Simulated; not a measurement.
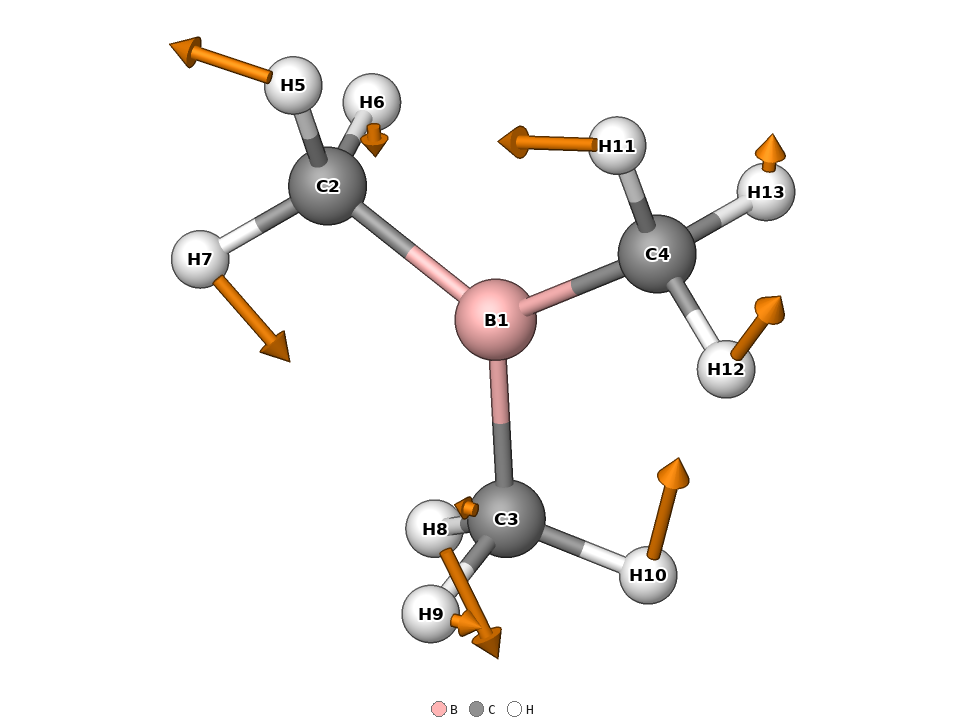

The arrows show one normal mode. Harmonic vibrations computed with RKS PBE0-D4/def2-TZVP at a stationary point of the same level.

### Describe the motion.

Mostly B–C–H bending.

### Estimate its harmonic wavenumber.

822 cm⁻¹; it is mode 10 of 33 counted from the lowest.

The PBE0-D4/def2-TZVP vibrational analysis behind this (13 atoms in its input) took 71 s of wall time on one NVIDIA H100 GPU, with 4 threads of AMD EPYC 7R13. The host and GPU were shared with other jobs. The program was a development build.
